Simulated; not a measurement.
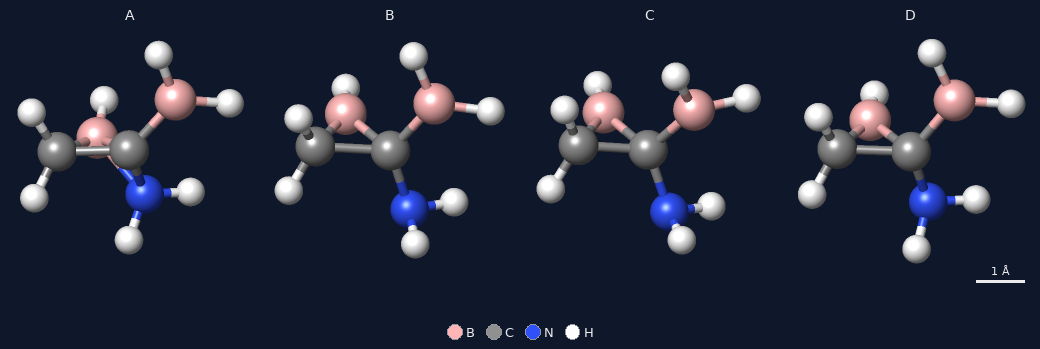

4 geometries from one relaxation of C₂H₇B₂N, in shuffled order. Style: ball-and-stick. Shown at a tilt.

The run was meant to prepare an end point of a later path (torsion) calculation, from a guessed geometry; whether the relaxed structure still is that end point isn't judged here.

Method: RKS B3LYP-D4/6-31G*. (no spin polarisation; force threshold 0.015 eV/Å; at most 40 steps)

Order the frames from highest to lowest energy.

Answer. C, B, D, A. They are steps 0, 4, 7, 21, at +49.9 kcal/mol, +23.5 kcal/mol, +18.4 kcal/mol relative to the last. The energy falls by 49.9 kcal/mol in 18 accepted moves (21 points after the start). The largest force component goes from 5.2 to 0.0031 eV/Å. The line search rejected the trial steps at points 10, 14, 20 of the run, counted from 0. The largest move after the best rigid fit is that of an H atom, 1.15 Å. By element the largest moves are H 1.15 Å, B 0.64 Å, C 0.53 Å, N 0.45 Å. Some distances before and after: B–N 2.605 → 1.568 Å, B–C 1.685 → 1.560 Å, C–N 1.438 → 1.521 Å, B–H 1.113 → 1.184 Å. New bonds form: B–N (2.61 → 1.57 Å). Bond angles that change, for instance: N–C–B 113.4° → 59.4°, N–C–C 114.6° → 95.8°, C–B–H 152.3° → 135.7°.

The B3LYP-D4/6-31G* relaxation behind this (12 atoms in its input) took 2.6 min of wall time on one thread of Intel Xeon Platinum 8488C (Sapphire Rapids), with a peak memory of 0.19 GiB. Command: `dft run input.yaml --threads 1 --pin off --max-ram 2048MiB --backend cpu --events-out ev --progress --plain --runs-dir out`. The host was shared, so the time is rough. The program was a development build.
